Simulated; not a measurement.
# 8 CH4 in a periodic box: molecular dynamics, part 3 of 3

Purpose: to see how the packed molecules move, order and perhaps react. The start is relaxed first. Runs: 300 steps of 0.75 fs under a Langevin thermostat at 1500 K; 200 steps of 0.5 fs under a Langevin thermostat at 1500 K. The molecules were packed at random to 0.384 g/cm³.

DFT LDA, plane waves, PAW, scalar-relativistic, no spin polarisation. The steps go on from the part before.

### 8 Run 2

200 steps of 0.5 fs under a Langevin thermostat at 1500 K, starting from the last frame of an earlier run, with new velocities.

input.yaml

```yaml
crystal:
  lattice:
    - [8.215003, 0.0, 0.0]
    - [0.0, 8.215003, 0.0]
    - [0.0, 0.0, 8.215003]
  atoms:
    - { symbol: C, position: [0.40776269, 0.06061736, 0.2429427] }
    - { symbol: H, position: [0.50341769, -0.03319639, 0.21132877] }
    - { symbol: H, position: [0.41465976, 0.12783284, 0.35146885] }
    - { symbol: H, position: [0.27209384, 0.00861518, 0.24212793] }
    - { symbol: H, position: [0.44092174, 0.15857798, 0.15444696] }
    - { symbol: C, position: [0.67834914, 0.67084119, 0.56061148] }
    - { symbol: H, position: [0.63719047, 0.60630321, 0.69739679] }
    - { symbol: H, position: [0.6406287, 0.62755835, 0.44615268] }
    - { symbol: H, position: [0.81824435, 0.68757652, 0.59666227] }
    - { symbol: H, position: [0.62070262, 0.78262303, 0.56007119] }
    - { symbol: C, position: [0.40317419, 0.86320359, 0.84774057] }
    - { symbol: H, position: [0.5145853, 0.93270742, 0.88592107] }
    - { symbol: H, position: [0.41161168, 0.74026904, 0.82887908] }
    - { symbol: H, position: [0.32538942, 0.93938411, 0.77194936] }
    - { symbol: H, position: [0.32454245, 0.85879752, 0.97246073] }
    - { symbol: C, position: [-0.14925236, 0.82220735, 0.04876181] }
    - { symbol: H, position: [-0.06548621, 0.84577318, -0.07138362] }
    - { symbol: H, position: [-0.11362436, 0.91070231, 0.13560298] }
    - { symbol: H, position: [-0.10193413, 0.70902356, 0.0982629] }
    - { symbol: H, position: [-0.27540172, 0.83438334, 0.00374777] }
    - { symbol: C, position: [0.33496396, 0.4806478, 0.74586176] }
    - { symbol: H, position: [0.2523439, 0.40697833, 0.8324143] }
    - { symbol: H, position: [0.45258037, 0.49565279, 0.79892156] }
    - { symbol: H, position: [0.28893226, 0.59961976, 0.71022076] }
    - { symbol: H, position: [0.34782995, 0.42630169, 0.63940808] }
    - { symbol: C, position: [0.03765384, 0.33605803, 0.16691665] }
    - { symbol: H, position: [0.09308386, 0.22569454, 0.10831604] }
    - { symbol: H, position: [0.09576852, 0.42704358, 0.08986565] }
    - { symbol: H, position: [0.05660727, 0.32713416, 0.30105294] }
    - { symbol: H, position: [-0.08393864, 0.39176642, 0.11461396] }
    - { symbol: C, position: [0.67949732, 0.21833097, 0.80511574] }
    - { symbol: H, position: [0.71490583, 0.3185198, 0.7334497] }
    - { symbol: H, position: [0.5873938, 0.15311502, 0.70489301] }
    - { symbol: H, position: [0.62665547, 0.25079627, 0.90076734] }
    - { symbol: H, position: [0.78185741, 0.1517271, 0.81407392] }
    - { symbol: C, position: [0.06794951, 0.87429394, 0.47355116] }
    - { symbol: H, position: [0.05194454, 0.92707826, 0.355432] }
    - { symbol: H, position: [0.18808388, 0.89945902, 0.4995267] }
    - { symbol: H, position: [0.00278419, 0.7539688, 0.49058381] }
    - { symbol: H, position: [-0.00637731, 0.97246208, 0.52900846] }
basis:
  ecutwfc: 200.0
kpoints:
  mp_grid: { grid: [1, 1, 1] }
hamiltonian:
  xc: lda
scf:
  occupations: { method: fermi_dirac, width: 0.05 }
  lower_state_search: "off"
md:
  timestep: 0.5
  n_steps: 200
  ensemble: nvt_langevin
  temperature: 1500.0
  initial_velocities: maxwell_boltzmann
  seed: 576899
  friction: 0.05
```

Started as:

```bash
$ dft run input.yaml --threads 1 --pin off --max-ram 3072MiB --backend cpu --events-out ev --progress --plain --runs-dir out
```

The program printed, cut to the lines that bear on the results:

```text
Warning: md: disabling space-group detection — thermal motion breaks the input geometry's symmetry, so no spatial operation reduces the k-mesh or symmetrises the density; time reversal is kept, so that k and −k are solved as one point where they differ and the mesh holds both, and exact [...]
Warning: basis.ecutwfc = 200 eV is below the records' recommended 420 eV, and the density's cutoff is lower with it unless basis.ecutrho_ratio is high enough to keep the records' density cutoff: compare with a run at a higher cutoff
Warning: RAYON_NUM_THREADS=1 ignored (pool sized by the plan → 1); use --threads N
[...]
Pseudopotentials: kind: paw
[...]
Functional definition: SPW92
[...]
Crystal: 40 atoms, lattice volume = 554.400 Å³
Basis set: ecut = 200 eV, 3575 PW (Γ)
Bands: 72, of which v1, the nominal top of the filled ones, is band 32 counted from 1 (31 counted from 0)
Symmetry: 1 space group operations
k-points: 1
[...]
SCF iter   1: F=—  HF=-2426.624505 eV  |F-HF|=—  |Δ(HF+E_count)|=         —  Δρ=2.59e-2  dr2=1.52e0  ethr=1.77e-3  ⟨swp⟩=6.0  Hψ=351  notcnv=0  defer=22
[...]
md step     0: t =     0.00 fs  T =  1462.5 K  F+E_penalty+E_count = -2426.26064803 eV  E_kin = 7.561710 eV  (8 SCF iters)
[...]
md step     1: t =     0.50 fs  T =  1521.0 K  F+E_penalty+E_count = -2426.43457938 eV  E_kin = 7.864085 eV  (7 SCF iters)
[...]
SCF iter   4: F=—  HF=-2426.516187 eV  |F-HF|=—  |Δ(HF+E_count)|=   6.87e-5  Δρ=7.75e-5  dr2=2.45e-5  ethr=1.72e-6  ⟨swp⟩=3.0  Hψ=105  notcnv=0
```

### 9 More of the same log: dynamics from the last frame of the run before

Output, continued, cut to the lines that bear on the results:

```text
SCF iter   5: F=—  HF=-2426.516204 eV  |F-HF|=—  |Δ(HF+E_count)|=   1.66e-5  Δρ=1.80e-5  dr2=2.16e-6  ethr=3.83e-8  ⟨swp⟩=2.0  Hψ=101  notcnv=0
[...]
SCF iter   7: F=-2426.516204 eV  HF=-2426.516204 eV  |F-HF|=1.17e-9  |Δ(HF+E_count)|=   6.11e-9  Δρ=9.80e-7  dr2=6.02e-9  ethr=6.25e-11  ⟨swp⟩=4.0  Hψ=166  notcnv=0
[...]
md step     2: t =     1.00 fs  T =  1490.4 K  F+E_penalty+E_count = -2426.51620374 eV  E_kin = 7.706026 eV  (7 SCF iters)
[...]
  atom   3  H     -1.09552531    -0.58171039     1.08535193
  atom   4  H      0.46870641     0.64814106     0.15229927
  atom   5  H     -1.18951759     1.16147194    -0.39369796
  atom   6  C      0.49711285     0.69721311     1.09157248
  atom   7  H     -1.62475709    -1.17658664    -0.97840321
  atom   8  H      0.24877996     1.66255526     0.18379541
[...]
--- MD trajectory: 200 steps, t = 0.0 → 100.0 fs ---
  final state: T = 1268.0 K   F+E_penalty+E_count = -2426.15857518 eV   E_kin = 6.555820 eV
```

Run time: 1.8 min. Hardware: 1 thread of Intel Xeon Platinum 8488C (Sapphire Rapids), shared host; peak memory 0.36 GiB.

### 10 What the atoms did

The trajectory, every 8 steps (energies from step 0); msd is the mean square displacement from the start, the centre of mass held:

```tsv
time (fs)	T (K)	potential energy change (meV/atom)	msd H (Å²)	msd C (Å²)
0.0	1462	0.0	0.000	0.000
4.0	1449	-1.0	0.046	0.005
8.0	1436	7.9	0.129	0.016
12.0	1378	20.8	0.203	0.035
16.0	1797	-2.0	0.298	0.063
20.0	1637	12.8	0.414	0.089
24.0	1478	5.6	0.521	0.122
28.0	1675	-24.0	0.669	0.149
32.0	1365	36.4	0.848	0.168
36.0	1462	37.6	0.931	0.199
40.0	1575	34.7	1.051	0.215
44.0	1625	45.0	1.128	0.233
48.0	1739	32.4	1.124	0.266
52.0	1488	50.2	1.253	0.290
56.0	1545	43.6	1.402	0.294
60.0	1432	38.2	1.513	0.292
64.0	1748	11.2	1.683	0.286
68.0	1660	31.9	1.849	0.291
72.0	1432	52.2	2.087	0.304
76.0	1613	40.8	2.107	0.330
80.0	1675	30.7	2.100	0.358
84.0	1675	33.9	2.195	0.372
88.0	1692	23.1	2.284	0.376
92.0	1461	11.9	2.325	0.390
96.0	1302	27.7	2.375	0.394
100.0	1268	2.6	2.425	0.403
```

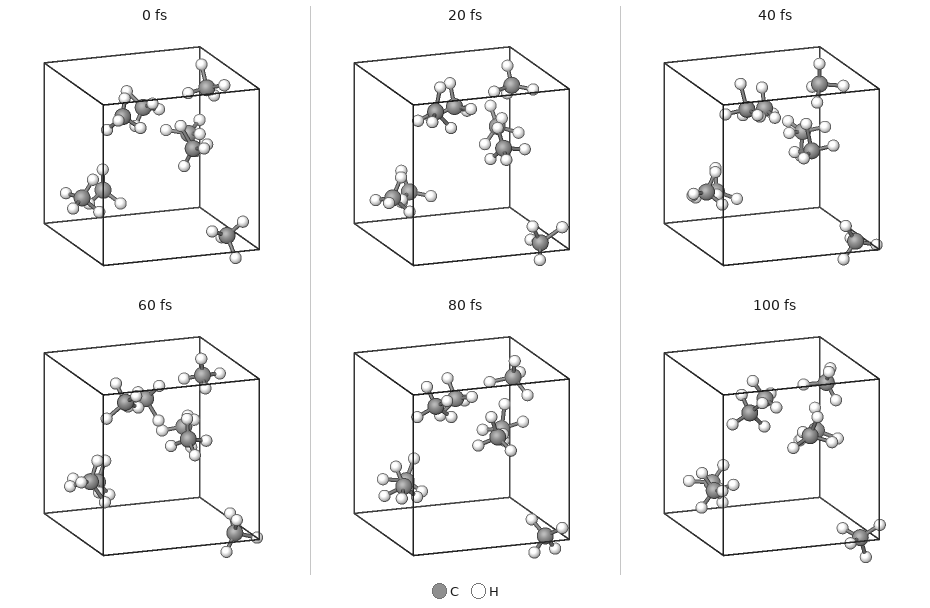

Six frames of the run, seen slightly off an axis. Each atom of the cell is drawn once. Atoms are followed across the cell's faces. Sticks are the contacts of the first frame, kept unless stretched by 40 %.

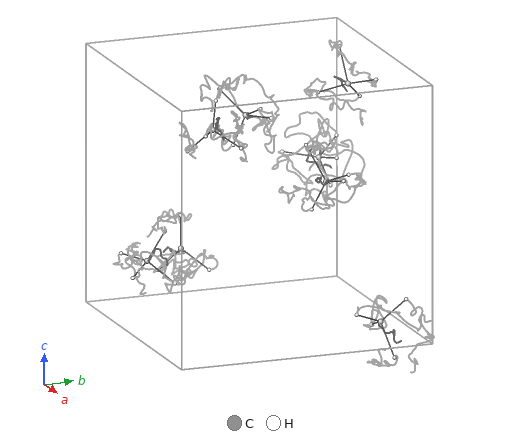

The track of every atom over the whole run, drawn from its starting place (pale balls).

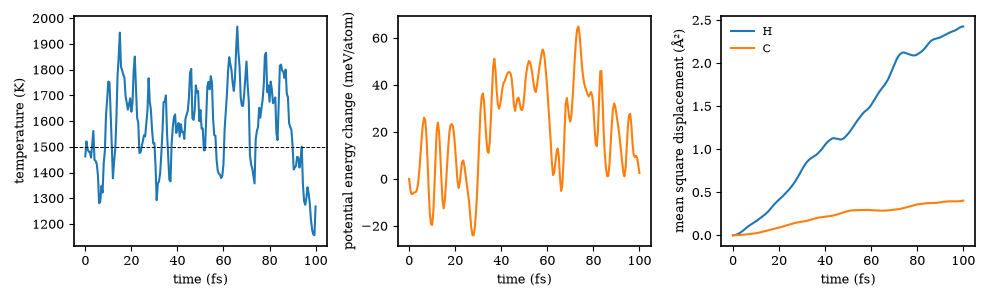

Time series of the run, each on its own scale. The dashed line is the set temperature.

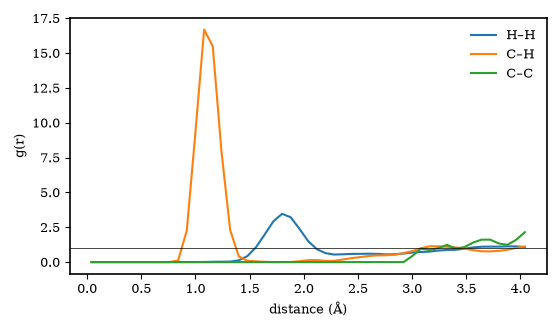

Pair distribution functions over the second half of the run, in bins of 0.08 Å, lightly smoothed, out to 4.1 Å.

First peaks of g(r) (not always the tallest), and, where a minimum follows, the mean number of second-named atoms round a first-named one up to the next minimum:

```tsv
pair	peak (Å)	height	minimum (Å)	neighbours
H–H	1.80	3.5	2.28	3.7
C–H	1.08	16.7	1.72	4.0
```

### 11 Positions and forces

Positions (Å) and forces (eV/Å):

```xyz
40
Lattice="8.215 0.000 0.000 0.000 8.215 0.000 0.000 0.000 8.215" Properties=species:S:1:pos:R:3:forces:R:3 pbc="T T T" time_fs=50.0 T=1643 dE=1.4128
C     3.694    0.701    2.446   -8.457    6.956   -1.950
H     4.260   -0.037    2.353    4.950   -6.729    0.617
H     3.355    1.336    3.303    1.270   -0.641   -0.017
H     2.519    0.367    2.082    2.438    0.202    0.551
H     3.974    1.324    1.540   -0.197    0.197    0.763
C     5.908    5.172    4.724    3.298   -1.766    0.958
H     6.032    4.927    5.878   -0.498    0.659   -1.788
H     4.987    4.866    4.284   -0.640   -1.427   -0.334
H     6.973    4.795    4.206   -2.503    0.326    0.781
H     5.884    6.179    4.442    0.375    2.246    0.353
C     3.022    6.973    7.026   -1.268    1.345    0.211
H     2.985    8.097    6.798    0.149   -1.012    0.749
H     3.818    6.546    6.454    0.475   -0.560   -0.557
H     2.019    6.566    6.828    0.067   -0.108   -0.804
H     3.096    6.671    8.074    0.619    0.583    0.485
C    -1.663    7.373   -0.111   -0.506   -2.226    3.487
H    -1.439    6.598   -0.890   -0.366    0.682    0.322
H    -1.067    8.256   -0.108   -0.871    2.275   -1.519
H    -0.824    7.209    0.738   -1.306   -1.529   -0.284
H    -2.809    7.229    0.536    3.078    0.836   -2.000
C     2.708    4.023    5.990    1.565    2.460    3.541
H     2.904    4.313    7.168   -0.592   -0.708   -1.754
H     3.536    4.627    5.624    0.349   -0.134   -0.662
H     1.823    4.578    5.765   -1.162   -0.402   -0.524
H     2.918    2.993    5.953   -0.506   -1.409   -0.640
C     0.003    2.551    1.257    0.641    1.529   -2.930
H     1.059    2.293    1.343    0.401   -0.356   -0.907
H    -0.245    3.256    0.255    0.970   -0.053    2.751
H    -0.207    2.743    2.277   -1.307    1.124    0.845
H    -0.613    1.831    0.803   -0.702   -2.286    0.236
C     5.207    2.126    6.804    4.493   -0.748   -3.917
H     4.871    3.009    6.362   -0.620    1.412   -0.820
H     5.421    1.305    6.040   -1.101    0.343    0.951
H     4.860    1.974    7.711   -2.598   -1.565    4.064
H     6.282    2.295    7.089   -0.003    0.457   -0.225
C     0.777    6.701    3.887    1.055    2.813    2.604
H     1.542    7.346    4.689   -1.012   -1.296   -2.081
H     1.112    5.652    4.018   -0.679    0.205   -0.145
H     0.850    7.132    2.865    0.208   -0.322    0.335
H    -0.170    7.124    4.394    0.495   -1.371   -0.745
40
Lattice="8.215 0.000 0.000 0.000 8.215 0.000 0.000 0.000 8.215" Properties=species:S:1:pos:R:3:forces:R:3 pbc="T T T" time_fs=100.0 T=1268 dE=0.1021
C     3.607    1.039    1.879    2.997   -0.569    0.412
H     4.762    1.033    2.154   -1.037   -0.598   -1.398
H     3.330    0.506    2.749   -1.095   -0.582    1.085
H     3.263    0.506    0.965    0.469    0.648    0.152
H     3.518    2.087    2.039   -1.190    1.161   -0.394
C     5.992    5.194    4.893    0.497    0.697    1.092
H     6.500    5.387    5.962   -1.625   -1.177   -0.978
H     6.320    4.178    4.454    0.249    1.663    0.184
H     6.404    6.195    4.569   -0.098   -0.894   -1.290
H     4.844    5.245    4.770    1.275    0.120    0.789
C     2.826    7.250    6.582   -3.100   -1.845    4.973
H     1.804    7.850    6.982    2.455   -0.974   -0.579
H     3.154    7.634    5.721    1.280    1.483   -3.373
H     2.470    6.187    6.490    0.149    0.982   -0.475
H     3.643    7.072    7.353   -0.591    0.930   -0.350
C    -1.591    7.594   -0.399   -1.020    0.204   -1.329
H    -0.810    6.783   -0.401   -0.222    0.593   -0.491
H    -1.936    8.018   -1.525    1.294   -0.879    2.253
H    -1.200    8.474    0.270   -1.142   -1.335   -0.980
H    -2.562    7.035   -0.114    0.974    1.017    0.399
C     2.559    4.119    5.998    0.409   -2.807   -0.980
H     3.641    4.301    5.809   -0.582    1.368    0.932
H     1.678    4.746    5.969    0.248    0.770   -0.982
H     2.348    3.557    6.901    0.645   -0.318    0.840
H     2.570    3.274    5.236   -1.066    0.443    0.133
C    -0.203    2.382    1.145    1.393   -0.107   -2.918
H     0.900    2.311    1.149    0.192    0.123    0.311
H    -0.326    2.978    0.040   -0.408   -1.783    2.170
H    -0.488    3.079    1.896   -0.599    0.378    0.934
H    -0.493    1.271    1.270   -0.337    1.646   -0.283
C     5.343    2.254    6.186   -0.318    1.337    0.860
H     5.182    3.087    5.363    0.247   -1.540    1.268
H     5.593    1.255    5.766   -0.228    0.395   -0.021
H     4.371    2.198    6.856    1.411   -0.060   -1.019
H     6.235    2.583    6.888   -1.268   -0.406   -1.028
C     1.196    7.348    3.686   -2.285   -2.220   -0.406
H     0.535    7.520    4.655    1.622   -0.600   -1.080
H     0.412    6.748    3.021    0.074    1.999    0.135
H     1.779    6.333    3.522    0.538    1.929    1.428
H     1.565    8.334    3.274   -0.205   -1.194    0.004
```

On run 2: Against a set 1500 K the second half averages 1590 K with a spread of 186 K (in equilibrium 40 atoms would scatter by about 194 K, over a far longer run). The cutoff lies far under the datasets' advice, so the forces are not those of the functional. Over the second half H atoms stand 1.4 Å (root mean square) from where they began, and the farthest move is 2.8 Å.

### 12 What came out

This closing draws on all 3 parts.

| quantity | value |
| --- | --- |
| relaxation of the start | 1 moves, 0.413 eV lower |
| run 1: length | 300 steps of 0.75 fs |
| run 1: temperature, first and last step | 1462 and 1542 K |
| run 1: temperature, second half | mean 1473 K, from 1172 to 1806 K |
| run 1: potential energy, second half | +120 meV/atom from this run's first step |
| run 1: mean square displacement, second half | H 4.3, C 1.4 Å² |
| run 2: length | 200 steps of 0.5 fs |
| run 2: temperature, first and last step | 1462 and 1268 K |
| run 2: temperature, second half | mean 1590 K, from 1156 to 1968 K |
| run 2: potential energy, second half | +28 meV/atom from this run's first step |
| run 2: mean square displacement, second half | H 1.9, C 0.334 Å² |

Mean temperatures of the second halves: 1473 K, 1590 K. In the last run: over the second half H atoms stand 1.4 Å (root mean square) from where they began, and the farthest move is 2.8 Å. A run of 100 fs with 40 atoms shows the motion but fixes no equilibrium value. The nuclei move classically, without zero-point motion, which matters most for hydrogen.
